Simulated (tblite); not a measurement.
## Geometry relaxation of C2H9FN2Si2

C2H9FN2Si2, computed with GFN2-xTB geometry optimisation, gas phase (tblite 0.8.0).

It belongs to a series of runs on one base structure; here: constitutional isomer.

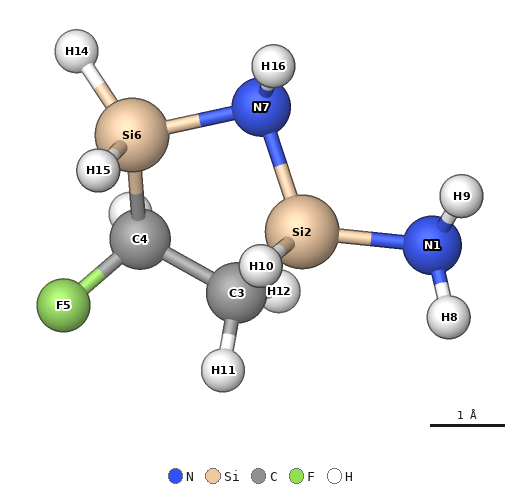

The starting structure (ball-and-stick view, seen at a tilt; atoms are numbered from 1 in the order of the input).

**Input file**
```
{"job": {"kind": "relax", "xc": "GFN2-xTB", "basis": "xTB"}, "charge": 0, "multiplicity": 1}
N      2.582800    -0.591600    -0.200400
Si     0.996000    -0.127200     0.438200
C     -0.393700    -1.226800    -0.041600
C     -1.676500    -0.418700    -0.001000
F     -2.500200    -0.982400     0.983100
Si    -1.274800     1.314200     0.482400
N      0.403000     1.453800    -0.172000
H      2.916100    -1.423200     0.343400
H      3.241300     0.204500    -0.026800
H      1.032600    -0.014900     1.910900
H     -0.445300    -2.070800     0.666100
H     -0.281500    -1.629800    -1.066400
H     -2.230900    -0.437800    -0.939600
H     -2.167100     2.313900    -0.073600
H     -1.129600     1.406300     1.948900
H      0.920100     2.239500     0.271900
```

The first line tells a small driver script what to run in tblite; the rest is the geometry in Å.

Run on 1 CPU thread, shared host.

Launch command:
```bash
OMP_NUM_THREADS=1 python <driver script> task.json out
```

**The program's output**
```
step      E/eV     max force
  0    -623.87286    2.451
  1    -624.13173    1.159
  2    -624.21620    0.542
  3    -624.25366    0.677
  4    -624.30959    0.638
  5    -624.35242    0.536
  6    -624.39274    0.556
  7    -624.42529    0.460
  8    -624.45608    0.422
  9    -624.48371    0.387
 10    -624.50699    0.359
 11    -624.52690    0.377
 12    -624.54658    0.452
 13    -624.56480    0.438
 14    -624.57515    0.599
 15    -624.58750    0.273
 16    -624.59413    0.212
 17    -624.60084    0.177
 18    -624.60671    0.211
 19    -624.61327    0.209
 20    -624.61821    0.153
 21    -624.62310    0.188
 22    -624.62851    0.206
 23    -624.63569    0.256
 24    -624.64263    0.181
 25    -624.64808    0.181
 26    -624.65399    0.199
 27    -624.66260    0.298
 28    -624.67368    0.348
 29    -624.68480    0.278
 30    -624.69261    0.175
 31    -624.69742    0.153
 32    -624.70212    0.218
 33    -624.70737    0.354
 34    -624.71116    0.400
 35    -624.71937    0.257
 36    -624.72698    0.177
 37    -624.73437    0.198
 38    -624.73956    0.237
 39    -624.74426    0.189
 40    -624.74917    0.158
 41    -624.75246    0.157
 42    -624.75540    0.146
 43    -624.75788    0.134
 44    -624.75924    0.098
 45    -624.76064    0.089
 46    -624.76180    0.118
 47    -624.76352    0.107
 48    -624.76530    0.124
 49    -624.76702    0.104
 50    -624.76833    0.085
 51    -624.76935    0.092
 52    -624.77057    0.097
 53    -624.77199    0.102
 54    -624.77317    0.083
 55    -624.77378    0.084
 56    -624.77433    0.064
 57    -624.77489    0.058
 58    -624.77544    0.056
 59    -624.77584    0.053
 60    -624.77624    0.061
 61    -624.77690    0.082
 62    -624.77794    0.092
 63    -624.77915    0.098
 64    -624.78021    0.081
 65    -624.78104    0.074
 66    -624.78174    0.058
 67    -624.78236    0.058
 68    -624.78296    0.084
 69    -624.78349    0.060
 70    -624.78401    0.077
 71    -624.78463    0.063
 72    -624.78596    0.085
 73    -624.78686    0.097
 74    -624.78813    0.091
 75    -624.78928    0.077
 76    -624.79021    0.070
 77    -624.79091    0.063
 78    -624.79182    0.082
 79    -624.79365    0.089
 80    -624.79609    0.108
 81    -624.79813    0.090
 82    -624.79963    0.082
 83    -624.80065    0.071
 84    -624.80148    0.071
 85    -624.80226    0.078
 86    -624.80284    0.075
 87    -624.80348    0.079
 88    -624.80393    0.050
 89    -624.80447    0.041
 90    -624.80467    0.036
 91    -624.80483    0.026
 92    -624.80498    0.030
 93    -624.80511    0.024
 94    -624.80522    0.022
 95    -624.80530    0.023
 96    -624.80536    0.016
 97    -624.80539    0.011
 98    -624.80542    0.012
 99    -624.80544    0.011
100    -624.80546    0.009
```

**Trajectory as extended XYZ (Å, eV, eV/Å), 7 of the 101 frames kept, from step=0 to step=100**
```
16
Properties=species:S:1:pos:R:3:forces:R:3 step=0 energy=-623.87286
N     2.5828   -0.5916   -0.2004    0.0770   0.4290   1.4300
Si    0.9960   -0.1272    0.4382    1.8330   1.2030  -0.2420
C    -0.3937   -1.2268   -0.0416   -0.4240  -1.2740  -1.0160
C    -1.6765   -0.4187   -0.0010   -0.2750  -0.9440   0.2860
F    -2.5002   -0.9824    0.9831   -0.3050   0.0330  -0.2460
Si   -1.2748    1.3142    0.4824    1.3010   2.0650   0.2280
N     0.4030    1.4538   -0.1720   -0.3300  -0.3930   1.6640
H     2.9161   -1.4232    0.3434   -0.1830   1.1380  -0.9000
H     3.2413    0.2045   -0.0268   -0.6110  -1.2440  -0.3500
H     1.0326   -0.0149    1.9109    0.1030  -0.1320   0.1200
H    -0.4453   -2.0708    0.6661   -0.2160   0.2060  -0.4700
H    -0.2815   -1.6298   -1.0664    0.1130  -0.0840   0.5730
H    -2.2309   -0.4378   -0.9396   -0.1590  -0.4040   0.0060
H    -2.1671    2.3139   -0.0736    0.0080   0.1080  -0.0990
H    -1.1296    1.4063    1.9489   -0.3670   0.0140  -0.1370
H     0.9201    2.2395    0.2719   -0.5660  -0.7220  -0.8490
16
Properties=species:S:1:pos:R:3:forces:R:3 step=17 energy=-624.60084
N     2.5665   -0.4996   -0.1485   -0.0930   0.0160  -0.1150
Si    1.0666   -0.1724    0.6351    0.0430   0.1140   0.1060
C    -0.3729   -1.2338   -0.0029    0.1680  -0.0100   0.0310
C    -1.6612   -0.4135    0.0361   -0.0290   0.0170   0.0370
F    -2.5303   -0.9825    0.9653   -0.1250  -0.0300   0.1220
Si   -1.2998    1.4006    0.5400   -0.0030   0.1140   0.0120
N     0.3811    1.3530    0.1505   -0.0470  -0.0820   0.0640
H     2.9798   -1.3948    0.0493   -0.0010  -0.0210  -0.0390
H     3.2889    0.2005   -0.1695   -0.0770   0.0530   0.0450
H     1.1498   -0.2265    2.1109    0.0270  -0.0010  -0.0520
H    -0.5277   -2.1251    0.5984    0.0180  -0.1030   0.0110
H    -0.1737   -1.5613   -1.0190   -0.0030  -0.0840  -0.0930
H    -2.1995   -0.4943   -0.9112   -0.0490   0.0020  -0.0870
H    -1.9966    2.4395   -0.2063    0.0390   0.0000  -0.1530
H    -1.5801    1.5415    1.9727    0.0080  -0.0090  -0.0050
H     0.9015    2.1776   -0.0774    0.1250   0.0250   0.1160
16
Properties=species:S:1:pos:R:3:forces:R:3 step=33 energy=-624.70737
N     2.4283   -0.3801   -0.2790    0.0370   0.2020  -0.1100
Si    1.0816   -0.2568    0.7747   -0.2180   0.0140  -0.1550
C    -0.3642   -1.2691    0.0682   -0.1570  -0.0240  -0.0250
C    -1.6521   -0.4396    0.0831   -0.0150   0.1310   0.0160
F    -2.5074   -0.9136    1.0863    0.1110  -0.0110  -0.0010
Si   -1.2843    1.4142    0.4315   -0.0810   0.1150   0.0060
N     0.4285    1.3233    0.4936    0.0320   0.0450  -0.0440
H     2.8716   -1.2664   -0.3972    0.2050  -0.2870  -0.0320
H     3.1148    0.3526   -0.2233    0.1040  -0.0280  -0.0280
H     1.3480   -0.4009    2.2018    0.0050  -0.1530   0.2030
H    -0.5739   -2.1904    0.6060    0.1200  -0.0770   0.0930
H    -0.1527   -1.5571   -0.9626    0.0720   0.0270   0.0370
H    -2.2235   -0.5991   -0.8388    0.0150  -0.0020   0.0250
H    -1.6844    2.2999   -0.6574   -0.0640   0.0350  -0.0440
H    -1.8586    1.7626    1.7313   -0.0720   0.0320  -0.0160
H     1.0207    2.1294    0.4054   -0.0950  -0.0170   0.0750
16
Properties=species:S:1:pos:R:3:forces:R:3 step=50 energy=-624.76833
N     2.4089   -0.3266   -0.3588    0.0040   0.0110  -0.0490
Si    1.1053   -0.2811    0.7663   -0.0660   0.0310  -0.0050
C    -0.3596   -1.2685    0.0783   -0.0240  -0.0110  -0.0060
C    -1.6383   -0.4306    0.1264   -0.0230  -0.0080   0.0150
F    -2.4033   -0.8409    1.2234   -0.0070  -0.0120   0.0180
Si   -1.2846    1.4463    0.3384    0.0050  -0.0470  -0.0410
N     0.3979    1.3047    0.6789    0.0130   0.0500   0.0620
H     2.8180   -1.2148   -0.5908    0.0320  -0.0460  -0.0020
H     3.1291    0.3712   -0.2810    0.0430   0.0120   0.0070
H     1.4473   -0.6203    2.1563   -0.0090   0.0170   0.0100
H    -0.5324   -2.1833    0.6440   -0.0120  -0.0210  -0.0020
H    -0.1825   -1.5720   -0.9521    0.0760   0.0350  -0.0140
H    -2.2679   -0.6608   -0.7404   -0.0580   0.0280   0.0390
H    -1.5285    2.1808   -0.9075    0.0090   0.0080  -0.0050
H    -2.0628    1.9835    1.4567    0.0350  -0.0200  -0.0250
H     0.9457    2.1214    0.8855   -0.0180  -0.0260  -0.0050
16
Properties=species:S:1:pos:R:3:forces:R:3 step=67 energy=-624.78236
N     2.3617   -0.2884   -0.3884    0.0230   0.0080  -0.0230
Si    1.0994   -0.2884    0.7896   -0.0290  -0.0150  -0.0190
C    -0.3579   -1.2603    0.0579   -0.0100   0.0000  -0.0090
C    -1.6411   -0.4402    0.1745   -0.0040   0.0040   0.0100
F    -2.2875   -0.7772    1.3689    0.0330  -0.0320  -0.0030
Si   -1.2601    1.4389    0.2557   -0.0080  -0.0360   0.0390
N     0.3554    1.2817    0.8326    0.0090  -0.0190  -0.0290
H     2.7393   -1.1702   -0.6926   -0.0180  -0.0320   0.0040
H     3.1117    0.3748   -0.2891    0.0250   0.0460   0.0260
H     1.4973   -0.6713    2.1497   -0.0210  -0.0080   0.0290
H    -0.5100   -2.2214    0.5488   -0.0150   0.0010  -0.0080
H    -0.1756   -1.4696   -0.9962   -0.0020   0.0270   0.0120
H    -2.3556   -0.7257   -0.6060   -0.0130   0.0060   0.0180
H    -1.3440    2.0503   -1.0760   -0.0160   0.0090   0.0070
H    -2.1089    2.0895    1.2532    0.0060   0.0060  -0.0510
H     0.8682    2.0865    1.1411    0.0400   0.0360  -0.0030
16
Properties=species:S:1:pos:R:3:forces:R:3 step=83 energy=-624.80065
N     2.4341   -0.3432   -0.2842   -0.0030   0.0270  -0.0560
Si    1.0726   -0.2813    0.7710   -0.0070  -0.0130  -0.0090
C    -0.3545   -1.2275   -0.0420   -0.0220   0.0300   0.0050
C    -1.6410   -0.4563    0.2281   -0.0220   0.0390   0.0170
F    -2.1207   -0.8219    1.4899    0.0000  -0.0060   0.0300
Si   -1.2957    1.4331    0.2741    0.0540  -0.0160  -0.0430
N     0.3687    1.3090    0.7053    0.0190  -0.0180  -0.0150
H     2.8028   -1.2409   -0.5493    0.0000  -0.0030   0.0280
H     3.1878    0.3078   -0.1455    0.0320   0.0120   0.0380
H     1.3001   -0.6567    2.1711    0.0420  -0.0070   0.0420
H    -0.4582   -2.2497    0.3240   -0.0320   0.0340  -0.0250
H    -0.2033   -1.2797   -1.1196   -0.0200   0.0000   0.0060
H    -2.4415   -0.7559   -0.4577    0.0060  -0.0140  -0.0230
H    -1.4835    2.0443   -1.0467   -0.0140  -0.0180  -0.0190
H    -2.0921    2.1012    1.3000   -0.0050  -0.0300   0.0280
H     0.9169    2.1267    0.9050   -0.0280  -0.0170  -0.0020
16
Properties=species:S:1:pos:R:3:forces:R:3 step=100 energy=-624.80546
N     2.4576   -0.3475   -0.2684   -0.0020   0.0030  -0.0030
Si    1.0694   -0.2821    0.7554   -0.0060  -0.0050  -0.0030
C    -0.3645   -1.2124   -0.0664    0.0010  -0.0060  -0.0060
C    -1.6482   -0.4534    0.2420    0.0030  -0.0060  -0.0020
F    -2.0847   -0.8199    1.5197    0.0000   0.0020  -0.0020
Si   -1.3007    1.4322    0.2693   -0.0030  -0.0010   0.0000
N     0.3745    1.3104    0.6560   -0.0030  -0.0060   0.0000
H     2.8307   -1.2552   -0.4916    0.0070   0.0030  -0.0040
H     3.2153    0.2871   -0.0763    0.0000  -0.0010   0.0050
H     1.2879   -0.6500    2.1614    0.0000  -0.0010   0.0070
H    -0.4662   -2.2461    0.2633    0.0020   0.0040   0.0060
H    -0.2284   -1.2277   -1.1472   -0.0060   0.0030   0.0010
H    -2.4641   -0.7629   -0.4211    0.0000   0.0000   0.0040
H    -1.5331    2.0282   -1.0511    0.0020   0.0040   0.0020
H    -2.0742    2.0787    1.3273    0.0040   0.0040  -0.0030
H     0.9211    2.1295    0.8513    0.0010   0.0010  -0.0020
```

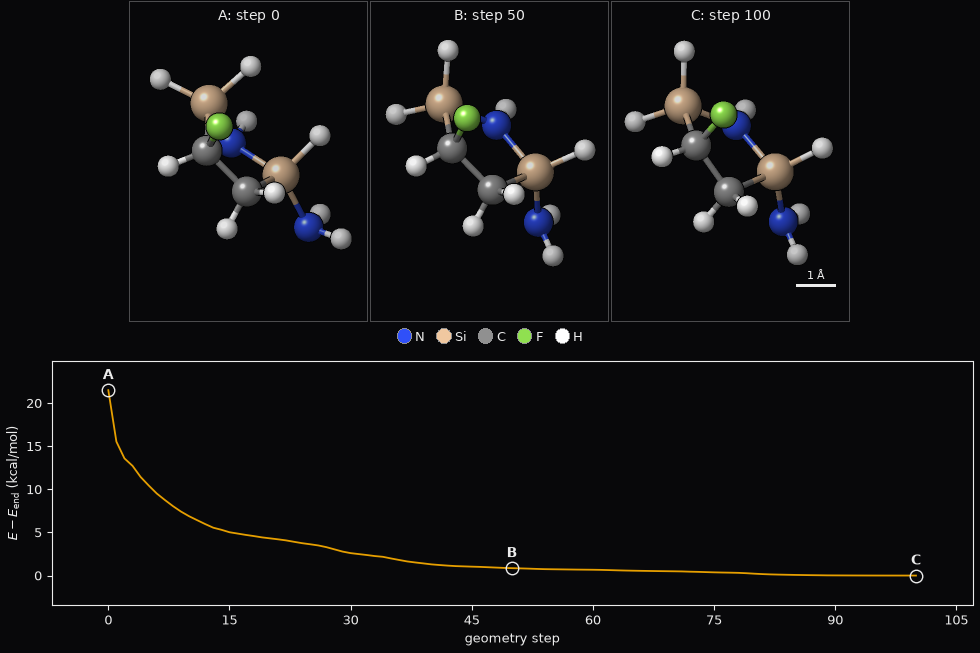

Frames of the relaxation (ball-and-stick view, seen at a tilt) above the curves, on which the letters mark them (steps are counted from 0).

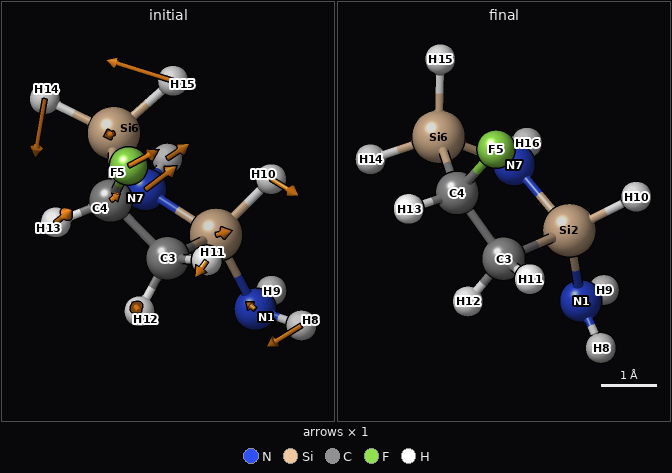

Before (left) and after (right) the relaxation, at one scale (ball-and-stick view, seen at a tilt). The orange arrows give the displacements, at true length. After 100 geometry steps the energy has fallen by 21.5 kcal/mol. The largest force component goes from 2.1 to 0.007 eV/Å. The largest move after the best rigid fit is that of H15, 1.33 Å. Largest moves by element: H 1.33 Å, N 0.83 Å, F 0.70 Å, Si 0.37 Å, C 0.25 Å. Among the contacts that change: Si6–N7 1.806 → 1.724 Å, C4–Si6 1.843 → 1.918 Å, Si2–C3 1.836 → 1.897 Å, Si2–N7 1.795 → 1.740 Å. Among the angles that change: Si2–N7–Si6 96.6° → 117.7°, Si2–N7–H16 110.9° → 121.2°, Si2–N1–H8 107.8° → 117.6°. (Atoms are counted from 1 in the order of the input.)

**Key numbers**

```tsv
quantity	value
outcome	converged
total energy	−624.8055 eV
wall time	1.3 s
peak memory	0.18 GiB
```

Hardware: one thread of Arm Neoverse N1. The machine was shared with other jobs.
